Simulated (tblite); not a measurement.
C3H7B2F3: molecular dynamics

The run: molecular dynamics of C3H7B2F3, SMILES BCBCC(F)(F)F. Method and program: GFN2-xTB Langevin dynamics, gas phase (tblite 0.8.0).

It belongs to a series of runs on one base structure; here: H on B replaced by CH2CF3.

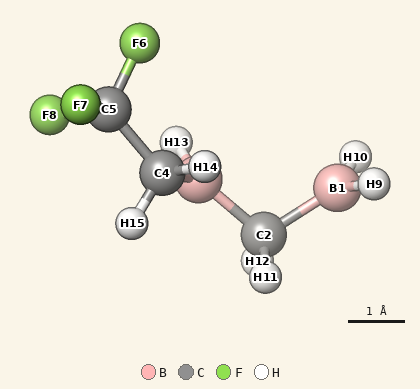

Fig. 1: The input geometry (ball-and-stick view, seen at a tilt; atoms are numbered from 1 in the order of the input). Bond lengths as drawn: B–C 1.56 to 1.59 Å, B–H 1.17 Å, C–C 1.51 Å, C–F 1.34 to 1.35 Å and C–H 1.09 Å.

Input
```
{"job": {"kind": "md", "xc": "GFN2-xTB", "basis": "xTB", "temperature": 600, "steps": 2000, "every": 50}, "charge": 0, "multiplicity": 1}
B      2.494488     0.087181     0.408232
C      1.514112    -0.702405    -0.536458
B      0.183453     0.114935    -0.601874
C     -1.057071    -0.375774     0.261258
C     -2.207991     0.597765     0.302149
F     -1.858115     1.795533     0.801330
F     -3.227425     0.162896     1.071043
F     -2.736666     0.832233    -0.910280
H      2.615312    -0.234258     1.525444
H      3.098379     0.997556    -0.004282
H      1.351184    -1.716627    -0.176837
H      1.952751    -0.732377    -1.533485
H      0.093008     1.074587    -1.263567
H     -0.767548    -0.580735     1.294469
H     -1.452285    -1.312521    -0.141090
```

The first line tells a small driver script what to run in tblite; the rest is the geometry in Å.

Machine: 1 CPU thread, shared host.

Run as:
```bash
OMP_NUM_THREADS=1 python <driver script> task.json out
```

What the program printed
```
t/fs     T/K      E/eV
    0.0   478.5   -725.23345
   25.0   435.1   -724.43045
   50.0   460.5   -724.56577
   75.0   465.2   -724.33576
  100.0   255.1   -723.84793
  125.0   756.4   -724.36588
  150.0   725.9   -724.09349
  175.0   742.4   -724.43536
  200.0   719.0   -724.49673
  225.0   592.2   -723.97605
  250.0   786.4   -724.63389
  275.0   767.5   -724.28031
  300.0   539.0   -723.49730
  325.0   746.3   -723.44056
  350.0  1181.0   -724.11024
  375.0   808.0   -723.77270
  400.0   752.2   -723.41535
  425.0   947.7   -724.20430
  450.0   872.8   -723.86119
  475.0   744.0   -724.19604
  500.0   808.7   -724.10315
  525.0   646.5   -724.01225
  550.0   674.4   -724.19116
  575.0   729.1   -723.81426
  600.0   842.0   -723.94084
  625.0   732.8   -723.94300
  650.0   746.1   -723.80806
  675.0   816.9   -723.96623
  700.0   769.6   -723.68373
  725.0   744.5   -723.43866
  750.0   916.0   -724.32350
  775.0   763.9   -723.64937
  800.0   698.9   -723.98527
  825.0   460.4   -723.45597
  850.0   479.3   -723.66075
  875.0   735.4   -724.34292
  900.0   592.6   -723.84248
  925.0   577.5   -723.95003
  950.0   642.6   -723.93859
  975.0   807.9   -724.24393
 1000.0   807.7   -724.33768
```

Trajectory as extended XYZ (Å, eV, eV/Å), 7 of the 41 frames kept, from step=0 to step=40
```
15
Properties=species:S:1:pos:R:3:forces:R:3 step=0 time_fs=0.0 energy=-725.23345 temperature=478.5
B     2.4945    0.0872    0.4082    0.0008   0.0020  -0.0026
C     1.5141   -0.7024   -0.5365    0.0058  -0.0003   0.0002
B     0.1835    0.1149   -0.6019   -0.0021  -0.0078  -0.0033
C    -1.0571   -0.3758    0.2613   -0.0051   0.0013  -0.0011
C    -2.2080    0.5978    0.3021    0.0006   0.0033   0.0048
F    -1.8581    1.7955    0.8013    0.0001   0.0049   0.0072
F    -3.2274    0.1629    1.0710   -0.0040  -0.0020  -0.0027
F    -2.7367    0.8322   -0.9103    0.0002  -0.0006   0.0040
H     2.6153   -0.2343    1.5254   -0.0068   0.0031  -0.0012
H     3.0984    0.9976   -0.0043    0.0019  -0.0013   0.0026
H     1.3512   -1.7166   -0.1768    0.0022  -0.0002  -0.0060
H     1.9528   -0.7324   -1.5335    0.0051  -0.0017   0.0025
H     0.0930    1.0746   -1.2636    0.0014  -0.0027  -0.0026
H    -0.7675   -0.5807    1.2945   -0.0021   0.0047  -0.0039
H    -1.4523   -1.3125   -0.1411    0.0019  -0.0027   0.0021
15
Properties=species:S:1:pos:R:3:forces:R:3 step=7 time_fs=175.0 energy=-724.43536 temperature=742.4
B     2.6764   -0.7011   -0.0140   -3.7144  -1.8394   2.1326
C     1.2888   -0.8542   -0.7486    0.3223   1.5524  -1.9371
B     0.0423    0.1201   -0.6256    1.3707   0.3492  -0.6350
C    -1.2143   -0.3192    0.1172   -1.0540  -1.9903   0.9703
C    -2.2029    0.7408    0.4388   -0.0496  -0.1026  -1.9049
F    -1.6762    1.8384    0.8974    0.4752   1.2233   1.0333
F    -3.1255    0.3217    1.3045   -0.5075   0.2725  -0.2631
F    -2.7496    1.1473   -0.7722   -0.7076  -0.3040   0.8895
H     2.6583   -1.1914    1.0850    0.1258   0.1591  -0.4462
H     3.5658   -0.1933   -0.2890    3.0025   1.8425  -1.4443
H     0.9214   -1.8049   -0.4968   -0.3417  -1.3976   0.1162
H     1.4568   -0.7688   -1.8807   -0.0366  -0.3102   1.2365
H     0.0152    1.2029   -1.0334    0.4061   0.3424  -0.2636
H    -0.8130   -0.6522    1.0776   -0.1990  -0.3628   0.2679
H    -1.8578   -1.1594   -0.2816    0.9078   0.5656   0.2480
15
Properties=species:S:1:pos:R:3:forces:R:3 step=13 time_fs=325.0 energy=-723.44056 temperature=746.3
B     2.4710   -0.0442   -1.2553   -1.9488   0.9289   0.4012
C     1.0639   -1.0407   -1.2482   -0.2074  -0.1332  -1.7249
B    -0.5052   -0.5276   -1.0519    1.7918   0.1853   1.7750
C    -1.0873   -0.4088    0.5309    0.0695  -3.1017  -1.1801
C    -2.0332    0.6897    0.6855   -2.0180   2.1628   0.7274
F    -1.3514    1.7649    1.1011    0.0634   0.5677  -0.0684
F    -2.9539    0.4982    1.7196    0.5735  -0.1009  -1.1793
F    -2.8112    1.2144   -0.3808    1.1263  -1.3940   1.3719
H     3.2679   -0.0009   -0.3378   -0.6561  -0.5473  -0.8576
H     2.4860    0.9973   -1.9687   -0.0514  -1.6692   0.6083
H     1.1792   -1.8836   -0.4784    0.1437   0.9318  -1.4467
H     1.0181   -1.4387   -2.4584    0.3945   0.5727   3.1403
H    -1.1668   -0.0332   -1.8548   -0.0599  -0.1323  -0.4370
H    -0.2522   -0.2047    1.2093   -0.1929  -0.0937  -0.0921
H    -1.6000   -1.4046    0.9408    0.9718   1.8231  -1.0380
15
Properties=species:S:1:pos:R:3:forces:R:3 step=20 time_fs=500.0 energy=-724.10315 temperature=808.7
B     1.9844    1.0769   -1.5078    0.1784  -0.7079  -1.9703
C     1.1538   -0.2765   -1.2263    2.1615  -0.7808   0.4810
B    -0.3513   -0.2182   -1.3140   -2.1370  -0.9212   0.8031
C    -1.1006   -0.4703    0.1467    0.4705  -2.4687  -0.7976
C    -2.0325    0.4584    0.7848   -0.8311   0.4022  -0.7680
F    -1.2558    1.4691    1.1884   -0.9522   0.8049   1.0441
F    -2.6429   -0.2560    1.7764    0.0290   1.3950   0.2257
F    -3.0646    1.0143    0.0401    1.1017  -0.5651   0.7745
H     2.9857    1.2842   -0.9556   -0.1395   0.1654   0.4388
H     1.8918    1.6183   -2.6179   -0.2885  -0.3754   1.2806
H     1.4425   -0.6734   -0.2256   -0.0517   0.5094  -0.3517
H     1.5774   -1.1056   -1.8791   -0.4245   1.2919   0.0617
H    -1.0242   -0.3986   -2.2763    0.3288   0.4766   0.2592
H    -0.3397   -0.5962    0.9886   -0.7457  -0.1383  -1.0842
H    -1.7420   -1.4331    0.1199    1.3004   0.9121  -0.3969
15
Properties=species:S:1:pos:R:3:forces:R:3 step=27 time_fs=675.0 energy=-723.96623 temperature=816.9
B     1.3930    1.1891   -0.2439   -1.5960   0.0880  -3.5881
C     1.1039   -0.1362   -1.0925    0.0504  -0.0046   0.1019
B    -0.2863   -0.8239   -1.2381   -0.7516   1.3351   3.8083
C    -1.3103   -0.8741    0.1034    0.7967   2.9988  -2.0719
C    -1.9240    0.5196    0.5696    1.1318  -3.0271  -0.1154
F    -1.0674    1.5347    0.4772   -0.5846   0.2379  -0.0266
F    -2.3319    0.4234    1.8492    0.1525   0.3468   0.2076
F    -3.0319    0.6941   -0.1333   -0.2607   0.9462  -0.4536
H     1.6792    1.0977    0.7952    0.9351   0.0831   2.6127
H     1.1619    2.2337   -0.8644    0.4544  -0.9828   0.8800
H     1.7678   -1.0146   -0.7659   -0.5322   1.2675  -0.8670
H     1.1381    0.1569   -2.1418    1.3691  -0.3086  -0.2016
H    -0.6852   -1.3668   -2.0943   -0.5284  -1.2147  -2.1861
H    -0.6355   -1.2572    0.7948    0.4599  -0.7016   1.6861
H    -2.1352   -1.4613   -0.1555   -1.0965  -1.0639   0.2137
15
Properties=species:S:1:pos:R:3:forces:R:3 step=33 time_fs=825.0 energy=-723.45597 temperature=460.4
B     1.4989    0.6558    0.6293   -0.2318   2.6209   3.5810
C     1.1728   -0.1259   -0.6193    0.2373  -2.5839  -0.9524
B    -0.2807   -0.4051   -1.2394    2.0485   0.6208   0.4642
C    -1.3344   -0.8093   -0.1551   -2.6015   0.1857  -1.6919
C    -1.9875    0.4640    0.4123    3.1775  -1.2973  -1.1964
F    -1.3732    1.5428   -0.0649    1.8763   1.5940   0.3456
F    -2.0214    0.4978    1.6981   -0.3167   0.3626   1.9415
F    -3.1244    0.6680   -0.1140   -4.2312  -0.2923  -0.5380
H     1.1669    0.7092    1.9582    0.0859  -1.1566  -2.3645
H     2.0773    1.6970    0.5696    0.1588  -0.3916  -0.5952
H     1.5303   -1.1740   -0.4089   -0.7540   0.2135   0.3960
H     1.9111    0.0621   -1.3774    0.0908   0.9735  -0.7117
H    -0.3947   -0.2237   -2.4022   -0.4160  -0.2250   0.4388
H    -1.1387   -1.6121    0.5063    0.6641  -0.0740   1.0890
H    -2.2401   -1.1651   -0.6840    0.2120  -0.5502  -0.2063
15
Properties=species:S:1:pos:R:3:forces:R:3 step=40 time_fs=1000.0 energy=-724.33768 temperature=807.7
B     1.9855    0.2208    1.0501   -0.8591  -0.6327   0.0707
C     1.4147   -0.5888   -0.2957    0.0706   1.6386   1.8327
B    -0.0346   -0.2844   -0.8477    0.8338  -0.5872   1.2643
C    -1.3275   -0.6770    0.0730    0.9258   0.3881   0.7453
C    -2.1845    0.5493    0.2112    1.9003   1.1709  -1.2537
F    -1.3459    1.6979    0.0244   -0.6163  -0.8466   0.4521
F    -2.6764    0.7143    1.4171   -0.8455   0.1090   0.1261
F    -3.0606    0.7257   -0.7706   -0.7550  -0.1905   0.3813
H     1.7492   -0.1799    2.1562   -0.1294  -0.1902  -0.6593
H     2.6100    1.2115    1.1513   -0.0275  -0.1493  -0.8197
H     1.2789   -1.6010    0.0568    0.5927  -0.4300  -0.1919
H     2.1262   -0.4020   -1.0893    0.1823  -0.5670   0.0216
H     0.0740    0.0384   -1.9345   -1.0616   0.3936  -0.7721
H    -1.1040   -0.9332    1.1366    0.4194   0.0938  -0.7163
H    -1.8396   -1.5390   -0.3011   -0.6305  -0.2005  -0.4812
```

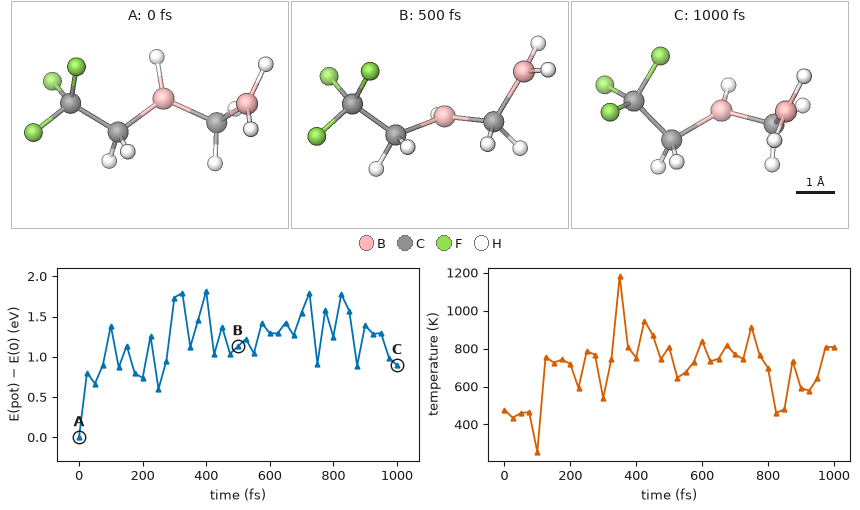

Fig. 2: Frames of the molecular dynamics (ball-and-stick, seen at a tilt) above the curves, on which the letters mark them. The trajectory kept here has 41 frames over 1000 fs. The temperature starts at 478 K, ranges from 255 to 1181 K and averages 714 K over the second half. The potential energy ends 0.896 eV above its first value. After an unweighted best fit of the last frame on the first, the root-mean-square displacement is 0.64 Å, and F7 has moved furthest (1.22 Å).

Results in brief

```json
{"quantity": "outcome", "value": "finished"}
{"quantity": "mean temperature over the second half", "value": "714 K"}
{"quantity": "trajectory", "value": "41 frames kept, 1000 fs"}
{"quantity": "wall time", "value": "30 s"}
{"quantity": "peak memory", "value": "0.19 GiB"}
```
